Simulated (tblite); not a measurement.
**C4H7Al (SMILES [CH3][AlH][CH]1C=C1): IPEA1-xTB (ALPB acetone)**

What is the vertical ionisation energy of C4H7Al at IPEA1-xTB (ALPB acetone)? Input form: a Python script.

The calculation is run with tblite 0.8.0.

**1. The system as given**

The species is C4H7Al (12 atoms), typed as a singlet with charge 0. As SMILES, `[CH3][AlH][CH]1C=C1`. The shape comes from GFN2-xTB, which is rough for such elements, and wasn't checked as a minimum.

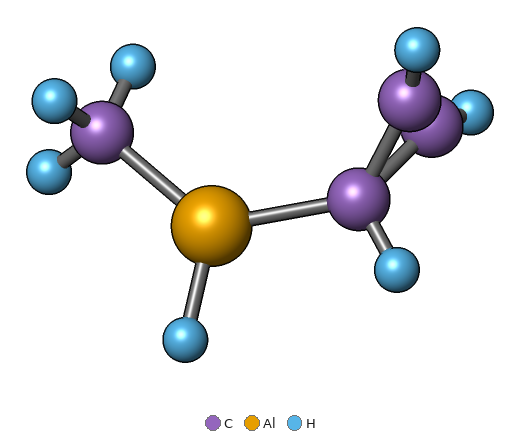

Viewed from a chosen angle; carbon purple, aluminium amber, hydrogen blue.

**2. The energy at IPEA1-xTB (ALPB acetone)**

The input, geom.xyz:

```xyz
12

C     -1.923400    -0.595320     1.056900
Al     0.042230    -0.290250     1.118460
C      1.296360     0.300320    -0.299100
C      1.244410     0.007810    -1.802040
C      1.036160     1.239640    -1.480840
H     -2.222840    -1.453130     1.671350
H     -2.286910    -0.791380     0.040250
H     -2.501990     0.258360     1.429920
H      0.809310    -0.537050     2.446090
H      2.330690     0.370680     0.100610
H      1.341610    -0.757200    -2.532630
H      0.834380     2.247520    -1.748970
```

The input, calc.py:

```python
import json
import numpy as np
from tblite.interface import Calculator
from tblite.interface import symbols_to_numbers

symbols = list(map(str, np.loadtxt("geom.xyz", skiprows=2, usecols=0, dtype=str, ndmin=1)))
numbers = np.array(symbols_to_numbers(symbols))
positions = np.loadtxt("geom.xyz", skiprows=2, usecols=(1, 2, 3), ndmin=2) / 0.5291772

xtb = Calculator("IPEA1-xTB", numbers, positions, charge=0, uhf=0)
xtb.add("alpb-solvation", "acetone")
wfn = xtb.singlepoint()

print(f"E(total): {wfn.get('energy') * 2625.4996:.8f} kJ/mol")
eps = np.atleast_2d(wfn.get("orbital-energies")) * 27.211386
occ = np.atleast_2d(wfn.get("orbital-occupations"))
filled = occ.sum(axis=0) if eps.shape[0] == 1 else occ[0]
homo = np.nonzero(filled > 0.5)[0].max()
print(f"HOMO {eps[0, homo]:.4f} eV")
if homo + 1 < eps.shape[1]:
    print(f"LUMO {eps[0, homo + 1]:.4f} eV, gap {eps[0, homo + 1] - eps[0, homo]:.4f} eV")
mu = wfn.get("dipole") * 2.541746
print(f"dipole: {np.linalg.norm(mu):.4f} D, components " + " ".join(f"{c:.4f}" for c in mu))
q = wfn.get("charges")
print("Charges:", " ".join(f"{s}{i + 1}={c:+.4f}" for i, (s, c) in enumerate(zip(symbols, q))))
out = {k: np.asarray(wfn.get(k)).tolist() for k in ("energy", "gradient", "charges", "dipole", "orbital-energies", "orbital-occupations")}
out.update(symbols=symbols, positions=(positions * 0.529177210903).tolist())
json.dump(out, open("results.json", "w"))
```

The run is started by

```console
$ python calc.py
```

The program printed:

```text
------------------------------------------------------------
  cycle        total energy    energy error   density error
------------------------------------------------------------
      1     -14.62881496109  -1.4908579E+01   5.4340833E-01
      2     -14.66677071598  -3.7955755E-02   2.9443856E-01
      3     -14.61001956020   5.6751156E-02   1.6359864E-01
      4     -14.68744392942  -7.7424369E-02   1.7479946E-02
      5     -14.68935050634  -1.9065769E-03   5.6046648E-03
      6     -14.68950963432  -1.5912798E-04   1.1616705E-03
      7     -14.68950801427   1.6200512E-06   7.5118857E-04
      8     -14.68951116673  -3.1524608E-06   1.6515048E-04
      9     -14.68951127977  -1.1303686E-07   2.8114716E-05
     10     -14.68951127956   2.0722801E-10   1.4082933E-05
------------------------------------------------------------

 total:                                   0.005 sec
E(total): -38567.30598869 kJ/mol
HOMO -9.9919 eV
LUMO -5.8591 eV, gap 4.1328 eV
dipole: 2.1247 D, components -0.8590 0.3842 -1.9050
Charges: C1=-0.1381 Al2=+0.2183 C3=-0.1017 C4=-0.0393 C5=-0.0395 H6=+0.0343 H7=+0.0308 H8=+0.0368 H9=-0.1614 H10=+0.0026 H11=+0.0784 H12=+0.0786
```

Run time: 0.12 s. Hardware: 1 thread of AMD EPYC 9R45 (Zen 5), shared host.

**3. The doublet cation at the same level**

The input, input.xyz:

```xyz
12
start geometry
C     -1.923400    -0.595320     1.056900
Al     0.042230    -0.290250     1.118460
C      1.296360     0.300320    -0.299100
C      1.244410     0.007810    -1.802040
C      1.036160     1.239640    -1.480840
H     -2.222840    -1.453130     1.671350
H     -2.286910    -0.791380     0.040250
H     -2.501990     0.258360     1.429920
H      0.809310    -0.537050     2.446090
H      2.330690     0.370680     0.100610
H      1.341610    -0.757200    -2.532630
H      0.834380     2.247520    -1.748970
```

The input, xtb_job.py:

```python
# IPEA1-xTB single point
import json
import numpy as np
from tblite.interface import Calculator
from tblite.interface import symbols_to_numbers

symbols = list(map(str, np.loadtxt("input.xyz", skiprows=2, usecols=0, dtype=str, ndmin=1)))
numbers = np.array(symbols_to_numbers(symbols))
positions = np.loadtxt("input.xyz", skiprows=2, usecols=(1, 2, 3), ndmin=2) / 0.529177210903

xtb = Calculator("IPEA1-xTB", numbers, positions, charge=1, uhf=1)
xtb.add("alpb-solvation", "acetone")
result = xtb.singlepoint()

print(f"Total energy: {result.get('energy') * 2625.4996:.8f} kJ/mol")
eps = np.atleast_2d(result.get("orbital-energies")) * 27.211386
occ = np.atleast_2d(result.get("orbital-occupations"))
filled = occ.sum(axis=0) if eps.shape[0] == 1 else occ[0]
homo = np.nonzero(filled > 0.5)[0].max()
print("  MO   occupation   energy/eV")
for i in range(max(0, homo - 4), min(eps.shape[1], homo + 5)):
    print(f"{i + 1:4d} {filled[i]:10.4f} {eps[0, i]:12.4f}")
mu = result.get("dipole") * 2.541746
print(f"|mu|: {np.linalg.norm(mu):.4f} D, components " + " ".join(f"{c:.4f}" for c in mu))
q = result.get("charges")
print("Charges:", " ".join(f"{s}{i + 1}={c:+.4f}" for i, (s, c) in enumerate(zip(symbols, q))))
out = {k: np.asarray(result.get(k)).tolist() for k in ("energy", "gradient", "charges", "dipole", "orbital-energies", "orbital-occupations")}
out.update(symbols=symbols, positions=(positions * 0.529177210903).tolist())
json.dump(out, open("results.json", "w"))
```

The run is started by

```console
$ python xtb_job.py
```

The program printed:

```text
------------------------------------------------------------
  cycle        total energy    energy error   density error
------------------------------------------------------------
      1     -14.13018283494  -1.4409947E+01   5.3250570E-01
      2     -14.12626593865   3.9168963E-03   2.9419631E-01
      3     -14.08638658224   3.9879356E-02   2.6387036E-01
      4     -14.29312036317  -2.0673378E-01   2.9999657E-02
      5     -14.29387133338  -7.5097021E-04   1.9335414E-02
      6     -14.29675370602  -2.8823726E-03   5.9731077E-03
      7     -14.29683649471  -8.2788692E-05   1.3751413E-03
      8     -14.29684126736  -4.7726476E-06   3.9497648E-04
      9     -14.29684155127  -2.8390713E-07   2.5009358E-04
     10     -14.29684185867  -3.0739907E-07   9.8614376E-05
     11     -14.29684189191  -3.3246092E-08   5.0217777E-05
     12     -14.29684190727  -1.5355402E-08   5.8586197E-06
------------------------------------------------------------

 total:                                   0.006 sec
Total energy: -37536.35270880 kJ/mol
  MO   occupation   energy/eV
   9     2.0000     -14.5213
  10     2.0000     -13.9029
  11     2.0000     -13.2958
  12     2.0000     -12.1271
  13     1.0000     -11.3903
  14     0.0000      -6.6278
  15     0.0000      -6.6128
  16     0.0000      -5.9931
  17     0.0000      -4.6463
|mu|: 3.3439 D, components 1.6776 1.0286 -2.7035
Charges: C1=-0.1009 Al2=+0.3774 C3=-0.0288 C4=+0.0411 C5=+0.0410 H6=+0.0923 H7=+0.0840 H8=+0.0924 H9=-0.0779 H10=+0.1526 H11=+0.1632 H12=+0.1635
```

Wall time 0.12 s (1 thread of AMD EPYC 9R45 (Zen 5), shared host).

**4. Outcome**

At IPEA1-xTB (ALPB acetone):

| quantity | value |
| --- | --- |
| singlet C4H7Al: total energy | -14.68951 Eh |
| singlet C4H7Al: dipole moment | 2.12 D |
| singlet C4H7Al: HOMO energy | -9.99 eV |
| singlet C4H7Al: LUMO energy | -5.86 eV |
| singlet C4H7Al: HOMO–LUMO gap | 4.13 eV |
| singlet C4H7Al: largest force on an atom | 0.906 eV/Å |
| doublet cation: total energy | -14.29684 Eh |
| doublet cation: HOMO energy (partly filled) | -11.39 eV |
| doublet cation: LUMO energy | -6.63 eV |
| doublet cation: largest force on an atom | 3.463 eV/Å |
| vertical ionisation energy (to the doublet cation) | 10.685 eV |

What this shows: The vertical ionisation energy comes to 10.69 eV (1031 kJ/mol). The largest force (singlet C4H7Al) is 0.91 eV/Å: the shape isn't a stationary point for this species at this level. The continuum is in equilibrium with both charges, so this lies below a true vertical value in solution, where the slow polarisation stays frozen. xTB total energies overstate such differences by several eV unless an empirical shift is taken off; none is applied here. Mulliken charges (doublet cation) run from -0.10 on C1 to +0.38 on Al2.
